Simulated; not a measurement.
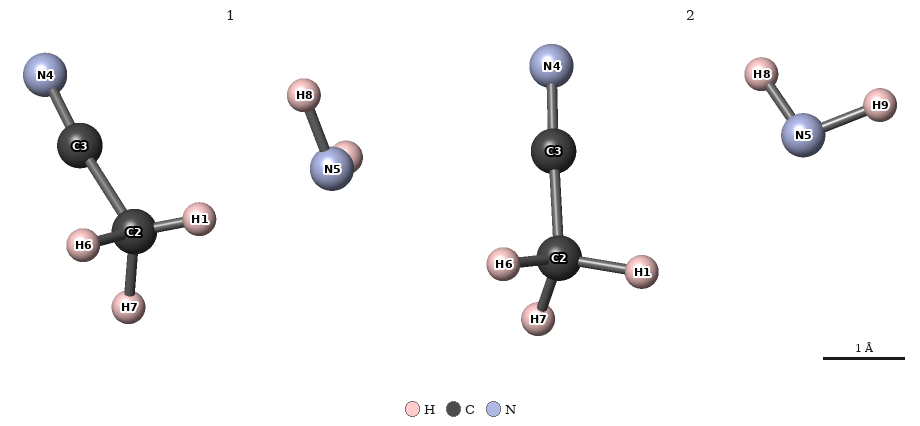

Two geometries of C2H5N2 (multiplicity 2) (started from a transition state, displaced along its imaginary mode), drawn at one scale. One is the start of a relaxation, the other its converged end. Style: ball-and-stick. Shown at a tilt.

Method: UKS PBE0-D4/def2-TZVP. (force threshold 0.005 eV/Å; at most 200 steps)

Which of the two is the end point?

Structure 2 is the relaxed one. The energy falls by 2.062 eV in 40 accepted moves (47 points after the start). Largest force component: 19 eV/Å at the start, 0.0043 eV/Å at the end. The line search rejected the trial steps at points 10, 20, 21, 23, 26, 32, 35 of the run, counted from 0. The forces were under the threshold at step 19 (counted from 0), but the run went on from there. H9 moves most after the best rigid fit: 1.37 Å. Largest moves by element: H 1.37 Å, N 0.70 Å, C 0.55 Å. Near-neighbour distances that change, for instance: H1–C2 0.849 → 1.092 Å, C2–C3 1.489 → 1.448 Å, C2–H6 1.114 → 1.091 Å. Bond angles that change, for instance: H1–C2–C3 116.2° → 108.5°, C3–C2–H6 106.4° → 110.2°, C2–C3–N4 174.7° → 178.5°.

The PBE0-D4/def2-TZVP run behind this (9 atoms in its input) took 89 s (wall time) on 4 threads of Arm Neoverse V1. Command: `dft run in.yaml --threads 4 --pin off --events-out ev --progress --plain --max-ram 9574MiB`. The host was shared with other jobs. The program was a development build.
